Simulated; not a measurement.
# AlCu: a trial structure relaxed, part 2 of 3

Where does AlCu go from the start given, CoSn type (P6/mmm, No. 191)?

DFT r2SCAN, scalar-relativistic, plane waves, PAW. The steps go on from the part before.

## (3) A loose first relaxation

input.yaml reads:

```yaml
crystal:
  lattice:
    - [4.8561790726, 0.0, 0.0]
    - [-2.4280895363, 4.2055744422, 0.0]
    - [0.0, 0.0, 3.9180535699]
  atoms:
    - { symbol: Al, position: [0.5, 0.0, 0.0] }
    - { symbol: Al, position: [0.5, 0.5, 0.0] }
    - { symbol: Al, position: [0.0, 0.5, 0.0] }
    - { symbol: Cu, position: [0.0, 0.0, 0.0] }
    - { symbol: Cu, position: [0.3333333333, 0.6666666667, 0.5] }
    - { symbol: Cu, position: [0.6666666667, 0.3333333333, 0.5] }
basis:
  ecutwfc: 500
kpoints:
  mp_grid: { grid: [6, 6, 4] }
hamiltonian:
  xc: r2scan
scf:
  occupations: { method: gaussian, width: 0.1 }
  lower_state_search: "off"
output:
  forces: true
  stress: true
  eigenvalues: true
relax:
  adjacent_minimum: "off"
  f_tol: 0.04
  max_steps: 70
  cell: { stress_tol: 0.4 }
```

The run is started by

```sh
$ dft run input.yaml --threads 1 --pin off --max-ram 2560MiB --backend cpu --events-out ev --progress --plain --runs-dir out
```

The log of the run:

```text
Warning: RAYON_NUM_THREADS=1 ignored (pool sized by the plan → 1); use --threads N
Engine: dft, aarch64-unknown-linux-gnu
Pseudopotentials: kind: paw
Pseudopotential: Al, paw, valence charge 3, recommended cutoff 500 eV (meta_gga), Al.paw
Pseudopotential: Cu, paw, valence charge 19, recommended cutoff 500 eV (meta_gga), Cu.paw
Functional definition: r2SCAN
  parameter k0 = 0.174
  parameter k1 = 0.065
  parameter a1 = 4.9479
  exchange = r2scan_x(k0 = k0, k1 = k1, a1 = a1)
  correlation = r2scan_c
Crystal: 6 atoms, lattice volume = 80.018 Å³
Basis set: ecut = 500 eV, 2025 PW (Γ), exchange–correlation on 144×144×120 points (64 copies of the dense FFT grid, shifted against one another)
Bands: 40, of which v1, the nominal top of the filled ones, is band 33 counted from 1 (32 counted from 0)
Symmetry: 24 space group operations
Space group: P6/mmm (ITA 191), of the structure as read, at distance tolerance 4.3e-5 Å
k-points: 21 of 144
Non-local potential: Al, projectors of the file, l = 0: 2, l = 1: 2, l = 2: 1
Non-local potential: Cu, projectors of the file, l = 0: 3, l = 1: 2, l = 2: 3, l = 3: 1
PAW form: soft (Blöchl's): semilocal exchange-correlation on the pseudo side does not see the compensation charge
PAW frozen core: Al, regenerated for the run's functional (the file was generated under x = pbe(κ = 0.804, μ = 0.2195149727645171), c = pbe(β = 0.06672455060314922))
PAW frozen core: Cu, regenerated for the run's functional (the file was generated under x = pbe(κ = 0.804, μ = 0.2195149727645171), c = pbe(β = 0.06672455060314922))
PAW one-centre angular grid: Al, 302 points (default); XC on 160 Gauss nodes
PAW one-centre angular grid: Cu, 590 points (default); XC on 160 Gauss nodes
Initial density: superposition of atomic densities (neutral atoms: chi_scale 0, normalization atom), corrected by the library's trained network
Initial wavefunctions: pseudopotential atomic-orbital guess
Functional: x = r2scan, c = r2scan; τ floored in thin density (d = 2e-4 eV/Å³)
SCF iter   1: F=-21512.660923 eV  HF=-21513.114038 eV  |F-HF|=4.53e-1  |Δ(HF+E_count)|=         —  Δρ=3.14e-2  dr2=5.35e-1  dr2_τ=4.27e-2  ethr=1.77e-3  ⟨swp⟩=7.9  Hψ=3812  notcnv=0  defer=4
preconditioner: auto → LDOS  [metal: Δε(μ)=0.053 eV  Ē_g=8.438 eV  σ=0.100 eV  W_gap=0.29  n_scr=26 (ndim 8)  ℏωp=26.9 eV  f_vac=0.015  D(μ)=1.54/eV (n_scr^D=8)  β→1.0]
SCF iter   2: F=-21509.586357 eV  HF=-21513.744709 eV  |F-HF|=4.16e0  |Δ(HF+E_count)|=   6.31e-1  Δρ=8.46e-2  dr2=3.52e0  dr2_τ=1.65e-2  ethr=8.11e-4  ⟨swp⟩=3.0  Hψ=2006  notcnv=0  defer=33  recentre
SCF iter   3: F=-21512.992520 eV  HF=-21513.088939 eV  |F-HF|=9.64e-2  |Δ(HF+E_count)|=   6.56e-1  Δρ=1.32e-2  dr2=9.58e-2  dr2_τ=6.16e-4  ethr=8.11e-4  ⟨swp⟩=2.7  Hψ=1954  notcnv=0  defer=33
SCF iter   4: F=-21513.062220 eV  HF=-21513.070350 eV  |F-HF|=8.13e-3  |Δ(HF+E_count)|=   1.86e-2  Δρ=3.62e-3  dr2=8.18e-3  dr2_τ=4.77e-5  ethr=1.45e-4  ⟨swp⟩=2.0  Hψ=1514  notcnv=0  defer=33
SCF iter   5: F=-21513.068934 eV  HF=-21513.069010 eV  |F-HF|=7.63e-5  |Δ(HF+E_count)|=   1.34e-3  Δρ=6.59e-4  dr2=4.08e-4  dr2_τ=7.00e-6  ethr=1.24e-5  ⟨swp⟩=2.0  Hψ=1182  notcnv=0  defer=33
SCF iter   6: F=-21513.069105 eV  HF=-21513.069114 eV  |F-HF|=8.69e-6  |Δ(HF+E_count)|=   1.03e-4  Δρ=1.73e-4  dr2=2.68e-5  dr2_τ=7.52e-7  ethr=6.18e-7  ⟨swp⟩=2.0  Hψ=1316  notcnv=0  defer=33
SCF iter   7: F=-21513.069136 eV  HF=-21513.069139 eV  |F-HF|=3.17e-6  |Δ(HF+E_count)|=   2.54e-5  Δρ=9.61e-5  dr2=5.07e-6  dr2_τ=4.80e-8  ethr=4.07e-8  ⟨swp⟩=2.0  Hψ=1233  notcnv=0  defer=33
SCF iter   8: F=-21513.069140 eV  HF=-21513.069140 eV  |F-HF|=5.79e-8  |Δ(HF+E_count)|=   5.99e-7  Δρ=1.41e-5  dr2=1.12e-7  dr2_τ=2.10e-9  ethr=7.69e-9  ⟨swp⟩=2.0  Hψ=1201  notcnv=0  defer=33
SCF iter   9: F=-21513.069140 eV  HF=-21513.069140 eV  |F-HF|=2.76e-9  |Δ(HF+E_count)|=   4.10e-8  Δρ=3.30e-6  dr2=5.32e-9  dr2_τ=5.27e-11  ethr=1.52e-10  ⟨swp⟩=9.8  Hψ=3307  notcnv=0
SCF 1 converged in 9 iterations: F = -21513.069140 eV  dr2 = 5.32e-9
relax step   1: F+E_penalty+E_count = -21513.06913997 eV  Δ(F+E_penalty+E_count) = +0.000e0 eV  max|allowed force component| = 1.665e-16 eV/Å  Δτ_max = 0.0000 Å  P = +25.338 GPa  Ω = 80.018 Å³  (9 SCF iters, dr2 threshold 1.00e-7 eV, accepted)
Crystal: 6 atoms, lattice volume = 87.411 Å³
Basis set: ecut = 500 eV, 2241 PW (Γ), exchange–correlation on 144×144×120 points (64 copies of the dense FFT grid, shifted against one another)
Initial density: handed on by an earlier stage of this run
Initial wavefunctions: those handed on with the density
iter 1 solved again at ethr=1.17e-3 eV; its pass at ethr=3.10e-3 eV (dr2=7.69e-1 eV) is discarded
SCF iter   1: F=-21513.268999 eV  HF=-21513.663408 eV  |F-HF|=3.94e-1  |Δ(HF+E_count)|=         —  Δρ=3.46e-2  dr2=7.67e-1  dr2_τ=2.69e-1  ethr=1.17e-3  ⟨swp⟩=1.2  Hψ=4195  notcnv=0
preconditioner: auto → LDOS  [metal: Δε(μ)=0.029 eV  Ē_g=7.968 eV  σ=0.100 eV  W_gap=0.16  n_scr=26 (ndim 8)  ℏωp=25.7 eV  f_vac=0.028  D(μ)=2.19/eV (n_scr^D=8)  β→1.0]
SCF iter   2: F=-21509.107224 eV  HF=-21514.750942 eV  |F-HF|=5.64e0  |Δ(HF+E_count)|=    1.09e0  Δρ=9.69e-2  dr2=4.99e0  dr2_τ=2.00e-2  ethr=1.16e-3  ⟨swp⟩=3.6  Hψ=2173  notcnv=0  recentre
SCF iter   3: F=-21513.822812 eV  HF=-21513.918046 eV  |F-HF|=9.52e-2  |Δ(HF+E_count)|=   8.33e-1  Δρ=1.04e-2  dr2=9.82e-2  dr2_τ=6.94e-4  ethr=1.16e-3  ⟨swp⟩=3.0  Hψ=2000  notcnv=0  defer=34
SCF iter   4: F=-21513.872839 eV  HF=-21513.898021 eV  |F-HF|=2.52e-2  |Δ(HF+E_count)|=   2.00e-2  Δρ=5.45e-3  dr2=2.18e-2  dr2_τ=1.44e-4  ethr=1.49e-4  ⟨swp⟩=2.0  Hψ=1505  notcnv=0  defer=34
SCF iter   5: F=-21513.894503 eV  HF=-21513.894836 eV  |F-HF|=3.33e-4  |Δ(HF+E_count)|=   3.19e-3  Δρ=1.39e-3  dr2=1.33e-3  dr2_τ=3.68e-5  ethr=3.31e-5  ⟨swp⟩=2.0  Hψ=1289  notcnv=0  defer=34
SCF iter   6: F=-21513.894542 eV  HF=-21513.894914 eV  |F-HF|=3.72e-4  |Δ(HF+E_count)|=   7.81e-5  Δρ=8.56e-4  dr2=5.57e-4  dr2_τ=4.02e-6  ethr=2.02e-6  ⟨swp⟩=2.0  Hψ=1327  notcnv=0  defer=34
SCF iter   7: F=-21513.894834 eV  HF=-21513.894848 eV  |F-HF|=1.41e-5  |Δ(HF+E_count)|=   6.51e-5  Δρ=2.21e-4  dr2=2.85e-5  dr2_τ=1.28e-7  ethr=8.44e-7  ⟨swp⟩=2.0  Hψ=1208  notcnv=0  defer=34
SCF iter   8: F=-21513.894845 eV  HF=-21513.894847 eV  |F-HF|=1.33e-6  |Δ(HF+E_count)|=   1.82e-6  Δρ=3.98e-5  dr2=1.83e-6  dr2_τ=9.58e-9  ethr=4.32e-8  ⟨swp⟩=2.0  Hψ=1244  notcnv=0  defer=34
SCF iter   9: F=-21513.894846 eV  HF=-21513.894847 eV  |F-HF|=3.11e-7  |Δ(HF+E_count)|=   1.15e-7  Δρ=1.97e-5  dr2=3.51e-7  dr2_τ=2.37e-9  ethr=9.09e-10  ⟨swp⟩=9.6  Hψ=3784  notcnv=0
SCF 2 converged in 9 iterations: F = -21513.894846 eV  dr2 = 3.51e-7
relax step   2: F+E_penalty+E_count = -21513.89484625 eV  Δ(F+E_penalty+E_count) = -8.257e-1 eV  max|allowed force component| = 1.110e-16 eV/Å  Δτ_max = 0.0000 Å  P = +10.800 GPa  Ω = 87.411 Å³  energy of the carried Pulay correction = -2.383e-3 eV  (9 SCF iters, dr2 threshold 6.00e-7 eV, accepted)
Crystal: 6 atoms, lattice volume = 93.841 Å³
Basis set: ecut = 500 eV, 2379 PW (Γ), exchange–correlation on 144×144×120 points (64 copies of the dense FFT grid, shifted against one another)
iter 1 solved again at ethr=7.40e-4 eV; its pass at ethr=3.10e-3 eV (dr2=4.88e-1 eV) is discarded
SCF iter   1: F=-21513.732271 eV  HF=-21513.994989 eV  |F-HF|=2.63e-1  |Δ(HF+E_count)|=         —  Δρ=2.68e-2  dr2=4.90e-1  dr2_τ=1.67e-1  ethr=7.40e-4  ⟨swp⟩=1.1  Hψ=4187  notcnv=0
preconditioner: auto → LDOS  [metal: Δε(μ)=0.045 eV  Ē_g=7.560 eV  σ=0.100 eV  W_gap=0.25  n_scr=26 (ndim 8)  ℏωp=24.8 eV  f_vac=0.032  D(μ)=2.43/eV (n_scr^D=20)  β→1.0]
SCF iter   2: F=-21510.984125 eV  HF=-21514.714253 eV  |F-HF|=3.73e0  |Δ(HF+E_count)|=   7.19e-1  Δρ=7.55e-2  dr2=3.25e0  dr2_τ=1.29e-2  ethr=7.40e-4  ⟨swp⟩=3.4  Hψ=2180  notcnv=0  recentre
SCF iter   3: F=-21514.116087 eV  HF=-21514.160882 eV  |F-HF|=4.48e-2  |Δ(HF+E_count)|=   5.53e-1  Δρ=6.89e-3  dr2=5.02e-2  dr2_τ=3.11e-4  ethr=7.40e-4  ⟨swp⟩=3.0  Hψ=2019  notcnv=0  defer=34
SCF iter   4: F=-21514.128057 eV  HF=-21514.152524 eV  |F-HF|=2.45e-2  |Δ(HF+E_count)|=   8.36e-3  Δρ=5.30e-3  dr2=2.01e-2  dr2_τ=1.22e-4  ethr=7.61e-5  ⟨swp⟩=2.0  Hψ=1508  notcnv=0  defer=34
SCF iter   5: F=-21514.148751 eV  HF=-21514.149192 eV  |F-HF|=4.42e-4  |Δ(HF+E_count)|=   3.33e-3  Δρ=7.66e-4  dr2=5.86e-4  dr2_τ=2.66e-5  ethr=3.04e-5  ⟨swp⟩=2.0  Hψ=1215  notcnv=0  defer=34
SCF iter   6: F=-21514.148459 eV  HF=-21514.149371 eV  |F-HF|=9.12e-4  |Δ(HF+E_count)|=   1.79e-4  Δρ=1.14e-3  dr2=8.80e-4  dr2_τ=5.09e-6  ethr=8.89e-7  ⟨swp⟩=2.1  Hψ=1531  notcnv=0  defer=34
SCF iter   7: F=-21514.149073 eV  HF=-21514.149142 eV  |F-HF|=6.85e-5  |Δ(HF+E_count)|=   2.29e-4  Δρ=3.45e-4  dr2=7.11e-5  dr2_τ=2.88e-7  ethr=8.89e-7  ⟨swp⟩=2.0  Hψ=1233  notcnv=0  defer=34
SCF iter   8: F=-21514.149122 eV  HF=-21514.149124 eV  |F-HF|=1.90e-6  |Δ(HF+E_count)|=   1.75e-5  Δρ=4.69e-5  dr2=2.78e-6  dr2_τ=1.24e-8  ethr=1.08e-7  ⟨swp⟩=2.0  Hψ=1445  notcnv=0  defer=34
SCF iter   9: F=-21514.149124 eV  HF=-21514.149124 eV  |F-HF|=2.06e-7  |Δ(HF+E_count)|=   4.06e-7  Δρ=1.40e-5  dr2=3.06e-7  dr2_τ=1.71e-9  ethr=9.09e-10  ⟨swp⟩=10.2  Hψ=4131  notcnv=0
SCF 3 converged in 9 iterations: F = -21514.149124 eV  dr2 = 3.06e-7
relax step   3: F+E_penalty+E_count = -21514.14912374 eV  Δ(F+E_penalty+E_count) = -2.543e-1 eV  max|allowed force component| = 7.247e-17 eV/Å  Δτ_max = 0.0000 Å  P = +2.299 GPa  Ω = 93.841 Å³  energy of the carried Pulay correction = -4.292e-3 eV  (9 SCF iters, dr2 threshold 6.00e-7 eV, accepted)
[... 13 lines left out ...]
relax step   4: F+E_penalty+E_count = -21514.16655778 eV  Δ(F+E_penalty+E_count) = -1.743e-2 eV  max|allowed force component| = 1.295e-16 eV/Å  Δτ_max = 0.0000 Å  P = -0.133 GPa  Ω = 96.210 Å³  energy of the carried Pulay correction = -4.957e-3 eV  (8 SCF iters, dr2 threshold 6.00e-7 eV, accepted)
Basis set: ecut = 500 eV, 2427 PW (Γ), exchange–correlation on 160×160×120 points (64 copies of the dense FFT grid, shifted against one another)
Initial wavefunctions: pseudopotential atomic-orbital guess (no wavefunctions were taken with the density)
iter 1 solved again at ethr=4.00e-7 eV; its pass at ethr=3.10e-3 eV (dr2=2.64e-4 eV) is discarded
SCF iter   1: F=-21514.174264 eV  HF=-21514.173578 eV  |F-HF|=6.87e-4  |Δ(HF+E_count)|=         —  Δρ=4.63e-4  dr2=3.90e-5  dr2_τ=6.85e-5  ethr=4.00e-7  ⟨swp⟩=3.0  Hψ=5773  notcnv=0
preconditioner: auto → LDOS  [metal: Δε(μ)=0.099 eV  Ē_g=7.224 eV  σ=0.100 eV  W_gap=0.48  n_scr=26 (ndim 8)  ℏωp=24.5 eV  f_vac=0.027  D(μ)=2.35/eV (n_scr^D=20)  β→1.0]
SCF iter   2: F=-21514.173476 eV  HF=-21514.174469 eV  |F-HF|=9.93e-4  |Δ(HF+E_count)|=   8.92e-4  Δρ=1.13e-3  dr2=7.85e-4  dr2_τ=3.18e-6  ethr=5.92e-8  ⟨swp⟩=3.0  Hψ=1821  notcnv=0  recentre
SCF iter   3: F=-21514.173906 eV  HF=-21514.174332 eV  |F-HF|=4.26e-4  |Δ(HF+E_count)|=   1.37e-4  Δρ=7.46e-4  dr2=3.21e-4  dr2_τ=3.87e-6  ethr=5.92e-8  ⟨swp⟩=3.0  Hψ=1899  notcnv=0
SCF iter   4: F=-21514.174248 eV  HF=-21514.174287 eV  |F-HF|=3.90e-5  |Δ(HF+E_count)|=   4.53e-5  Δρ=2.38e-4  dr2=3.60e-5  dr2_τ=2.65e-7  ethr=5.92e-8  ⟨swp⟩=2.8  Hψ=1663  notcnv=0
SCF iter   5: F=-21514.174275 eV  HF=-21514.174284 eV  |F-HF|=8.46e-6  |Δ(HF+E_count)|=   3.05e-6  Δρ=9.74e-5  dr2=8.78e-6  dr2_τ=5.63e-8  ethr=5.46e-8  ⟨swp⟩=2.0  Hψ=1258  notcnv=0
SCF iter   6: F=-21514.174285 eV  HF=-21514.174285 eV  |F-HF|=8.08e-8  |Δ(HF+E_count)|=   1.11e-6  Δρ=1.02e-5  dr2=1.38e-7  dr2_τ=2.54e-9  ethr=1.33e-8  ⟨swp⟩=2.0  Hψ=1120  notcnv=0
SCF iter   7: F=-21514.174294 eV  HF=-21514.174294 eV  |F-HF|=8.80e-10  |Δ(HF+E_count)|=   8.96e-6  Δρ=1.73e-6  dr2=2.73e-9  dr2_τ=8.40e-11  ethr=5.82e-12  ⟨swp⟩=3.9  Hψ=3566  notcnv=0
SCF iter   8: F=-21514.174294 eV  HF=-21514.174294 eV  |F-HF|=2.36e-10  |Δ(HF+E_count)|=  7.06e-10  Δρ=6.42e-7  dr2=3.09e-10  dr2_τ=2.47e-12  ethr=4.14e-12  ⟨swp⟩=2.2  Hψ=2871  notcnv=0
SCF 5 converged in 8 iterations: F = -21514.174294 eV  dr2 = 3.09e-10
relax step   5: F+E_penalty+E_count = -21514.17429400 eV  Δ(F+E_penalty+E_count) = -7.736e-3 eV  max|allowed force component| = 1.480e-16 eV/Å  Δτ_max = 0.0000 Å  P = -0.090 GPa  Ω = 96.210 Å³  stress off target by 2.79e-1 GPa  SCF on the basis re-selected at this cell (its energy is not comparable with the rows above)  (8 SCF iters)
basis re-selected at this cell: Δ(F+E_penalty+E_count) = -7.736e-3 eV, ΔP = +0.043 GPa vs the last step (what re-selecting the basis moved, of the pressure what is left beyond the Pulay correction that the steps carried, after the strain that the cell walked since its last selection, with what the two solves' SCF thresholds leave and, on support functions, any second-order correction that the steps lacked; it is no measure of the basis error at this ecutwfc). The dense FFT grid was sized anew with the basis: this SCF ran on 40×40×30 points, the steps before it on 36×36×30, so part of this shift can come from that change (see relax.cell in the input reference). This SCF's stress stands 2.79e-1 GPa from its target on what of the cell is left free (relax.cell.stress_tol is 4.00e-1 GPa) and its largest allowed force component is 1.48e-16 eV/Å (relax.f_tol is 4.00e-2 eV/Å): within both
SCF converged after 8 iterations
Free energy (F): -21514.174294 eV
Harris-Foulkes:  -21514.174294 eV  (|F-HF|=2.36e-10)
Internal energy: -21514.162534 eV  (E = F + TS)
E sigma→0 (E₀):  -21514.168414 eV
Entropy (-TS):   -0.011760 eV (-1.960 meV/atom)
Fermi energy:    9.436608 eV
--- Per-component energies (eV) ---
  E_band       = -1534.592236
  E_kinetic    = 969.884079
  E_local      = -16485.137466  (includes V_loc(G=0)·N_el)
  E_nonlocal   = 1216.265959
  E_hartree    = 7343.568714
  E_xc         = -359.947804
  E_vxc        = -465.976273  (∫ρ·V_xc dr)
  E_paw        = -6456.280973  (= ΣΔE_a)
  E_vpaw       = -1487.968591  (= ΣTr[D̂ρ^β])
  E_aug_tail   = 0.000442  (compensation charges beyond the density's cutoff)
  E_vtau       = 31.203652  (kinetic-family band-sum trace: ∫τ·v_τ [+ j·A + Jᵃ·Aᵃ] dr)
  E_ewald      = -7741.431837
  E_core_change = -1.083648  (= ΣΔE_core)
  E_smearing   = -0.011760  (= −TS)
  E_closure    = 0.000000  (closes the sum)
  Σ components = -21514.174294   (vs F -21514.174294, Δ=0.00e0)
--- Forces (eV/Å), atoms counted from 1 ---
  atom   1  Al     0.00000000     0.00000000     0.00000000
  atom   2  Al     0.00000000     0.00000000     0.00000000
  atom   3  Al     0.00000000    -0.00000000     0.00000000
  atom   4  Cu     0.00000000    -0.00000000     0.00000000
  atom   5  Cu     0.00000000    -0.00000000     0.00000000
  atom   6  Cu    -0.00000000     0.00000000    -0.00000000
  max |Σ_I F_I| component: 4.63e-18 eV/Å
--- Stress (GPa, compression-positive) ---
        0.003689      -0.000000       0.000000
        0.000000       0.003689       0.000000
        0.000000       0.000000      -0.278714
  P = ⅓ Tr σ = -0.0904 GPa (-0.904 kbar)
--- Band table (eV; the first three rows and the last of 21) ---
  k-point 0: bands = ["-107.3836", "-107.3830", "-107.0866", "-63.3528", "-63.3520", "-63.1272", "-63.1272", "-63.1219", "-63.1219", "-63.0221", "-63.0221", "-62.6976", "-1.1475", "3.6239", "5.0784", "5.0784", "5.4966", "5.6985", "5.6985", "5.8783", "5.8783", "6.0903", "6.0903", "6.2191", "6.2191", "6.5581", "6.7124", "6.7124", "7.7061", "7.7267", "7.8424", "7.8424", "8.3868", "8.3868", "8.8777", "11.7901", "13.2644", "16.1380", "16.1380", "17.2259"]
  k-point 1: bands = ["-107.3836", "-107.3830", "-107.0866", "-63.3529", "-63.3520", "-63.1271", "-63.1271", "-63.1219", "-63.1219", "-63.0221", "-63.0221", "-62.6976", "-0.6633", "4.1751", "4.7328", "4.8430", "4.8430", "5.7707", "5.7707", "5.8622", "5.9566", "5.9566", "6.1226", "6.1226", "6.2582", "6.2582", "6.7562", "6.7562", "6.8486", "7.2347", "8.1485", "8.1485", "8.8815", "8.8815", "9.5245", "11.3933", "13.1947", "13.1947", "14.8744", "15.0668"]
  k-point 2: bands = ["-107.3836", "-107.3830", "-107.0866", "-63.3530", "-63.3520", "-63.1271", "-63.1271", "-63.1219", "-63.1219", "-63.0221", "-63.0221", "-62.6976", "0.1043", "3.0674", "4.6973", "4.6973", "5.4521", "5.7021", "5.7021", "5.9126", "5.9131", "6.0824", "6.0824", "6.1207", "6.1207", "6.3222", "6.3222", "6.7916", "6.7916", "6.8462", "8.5352", "8.5352", "9.8818", "10.1489", "10.1489", "10.4126", "10.9059", "10.9059", "13.6522", "13.6522"]
  k-point 20: bands = ["-107.3833", "-107.3833", "-107.0866", "-63.3525", "-63.3525", "-63.1275", "-63.1245", "-63.1245", "-63.1215", "-63.0221", "-63.0221", "-62.6976", "2.0388", "2.0388", "3.2172", "4.5692", "4.5692", "5.5832", "5.5832", "5.9098", "5.9941", "5.9941", "6.1590", "6.3247", "6.4173", "6.4173", "6.4624", "6.4624", "6.7941", "7.2208", "7.2208", "7.3263", "7.5854", "10.3286", "10.3286", "13.5976", "14.4407", "14.4407", "14.4450", "16.1547"]
--- Relaxed structure (4 steps of the walk, 4 accepted, 1 SCFs on fresh bases) ---
  F+E_penalty+E_count = -21514.17429400 eV   max|allowed force component| = 1.480e-16 eV/Å   (the final SCF, on the basis selected at the relaxed cell)
  cell:  # Å, volume = 96.2097 Å³
    - [5.214806057770698, 4.618114024443092e-33, 2.3150858817051532e-33]
    - [-2.607403028885349, 4.516154521838405, -1.8741463450447302e-33]
    - [1.6343717090849934e-33, -6.676116579521291e-34, 4.085185200513414]
  atoms:
    - { symbol: Al, position: [0.49999999999999994, -4.239189376888721e-34, 0.0] }
    - { symbol: Al, position: [0.5, 0.5, 3.207317652110635e-50] }
    - { symbol: Al, position: [2.7755575615628914e-17, 0.5, 0.0] }
    - { symbol: Cu, position: [-1.5337547704793471e-33, -6.719735298849116e-34, 0.0] }
    - { symbol: Cu, position: [0.3333333333333333, 0.6666666666666667, 0.49999999999999994] }
    - { symbol: Cu, position: [0.6666666666666666, 0.3333333333333333, 0.49999999999999994] }
```

Run time: 73 s. Hardware: 1 thread of Arm Neoverse V2, shared host; peak memory 0.6 GiB.

Relaxation path:

| step | energy from step 1 (eV/cell) | largest force component (eV/Å) | pressure (GPa) | volume (Å³) |
| --- | --- | --- | --- | --- |
| 1 | 0.0000 | 0.0000 | 25.34 | 80.02 |
| 2 | -0.8257 | 0.0000 | 10.80 | 87.41 |
| 3 | -1.0800 | 0.0000 | 2.30 | 93.84 |
| 4 | -1.0974 | 0.0000 | -0.13 | 96.21 |
| 5 | -1.1052 | 0.0000 | -0.09 | 96.21 |

Step 1 is the start. Step 5 repeats the geometry before it on a plane-wave basis chosen anew for that cell, so its energy need not be comparable with the rows above.

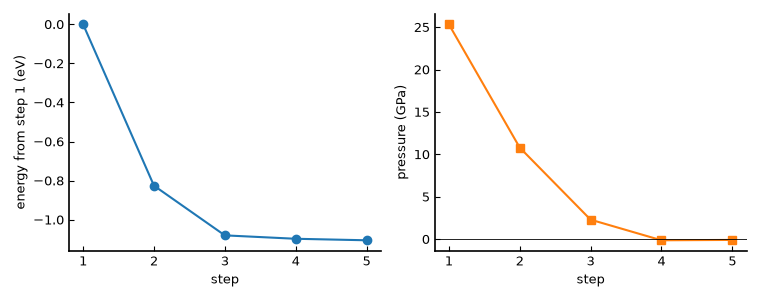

Energy and pressure along the relaxation.

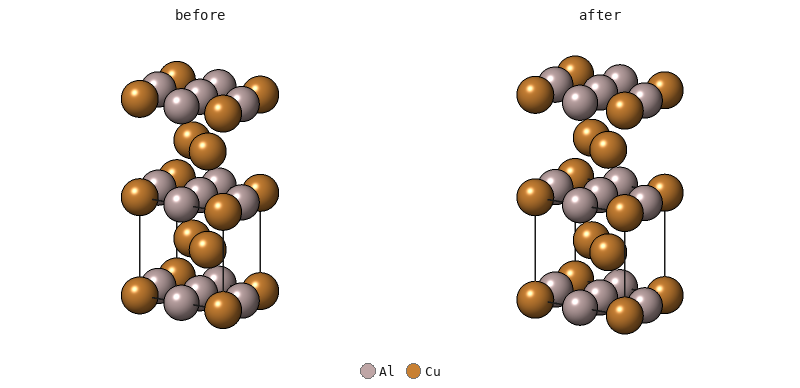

The structure before (left) and after (right) the relaxation, drawn at the same scale.

|  | before | after | change |
| --- | --- | --- | --- |
| a (Å) | 4.856 | 5.215 | +7.4 % |
| b (Å) | 4.856 | 5.215 | +7.4 % |
| c (Å) | 3.918 | 4.085 | +4.3 % |
| volume (Å³/atom) | 13.34 | 16.03 | +20.2 % |
| shortest distance (Å) | 2.409 | 2.537 | +5.3 % |
| space group (0.01 Å) | P6/mmm | P6/mmm | same |

The run keeps the 24 symmetry operations of the start, so it could not have lowered the symmetry.

(Part 2 of 3 ends here.)
